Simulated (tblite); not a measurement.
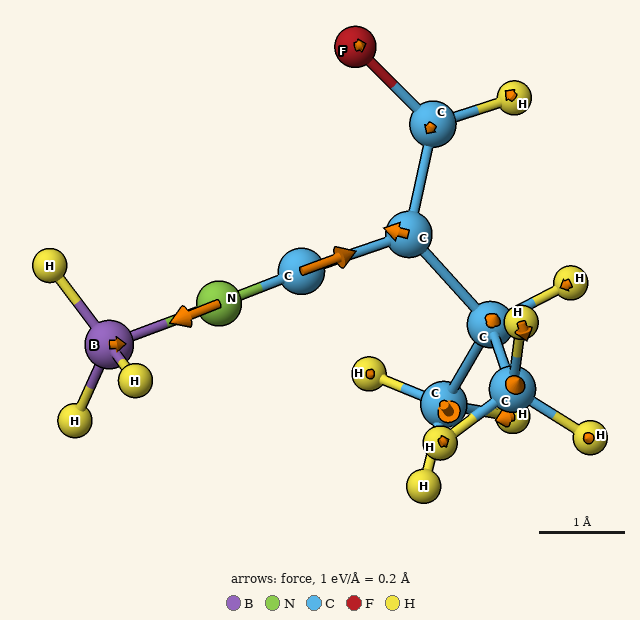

Starting geometry of C$_{6}$H$_{11}$BFN with the computed forces as orange arrows. Style: ball-and-stick. Shown at a tilt.

Theory: GFN2-xTB geometry optimisation, gas phase in tblite 0.8.0. 

Q: Is this structure relaxed? If not, where do the atoms go?

A: It isn't relaxed: the largest force vector, on a C atom, is 3.80 eV/Å. The final displacements have little in common with the starting forces (cosine between the two patterns 0.16). The atom that moves furthest after the best rigid fit is an H atom (0.85 Å). Largest moves by element: H 0.85 Å, C 0.13 Å, F 0.11 Å, B 0.07 Å, N 0.04 Å. Among the contacts that change: B–N 1.510 → 1.448 Å, C–H 1.137 → 1.088 Å, C–C 1.447 → 1.399 Å, C–C 1.485 → 1.529 Å. Bond angles that change, for instance: F–C–H 120.8° → 112.6°, C–C–C 104.3° → 109.9°, C–C–H 105.4° → 110.8°. Groups turn about C–C by about 45°. The energy falls by 0.593 eV in 81 geometry steps.

The GFN2-xTB geometry optimisation behind this (20 atoms in its input) took 0.93 s on one thread of Arm Neoverse N1, with a peak memory of 0.18 GiB. The host was shared with other jobs, which can slow a run.
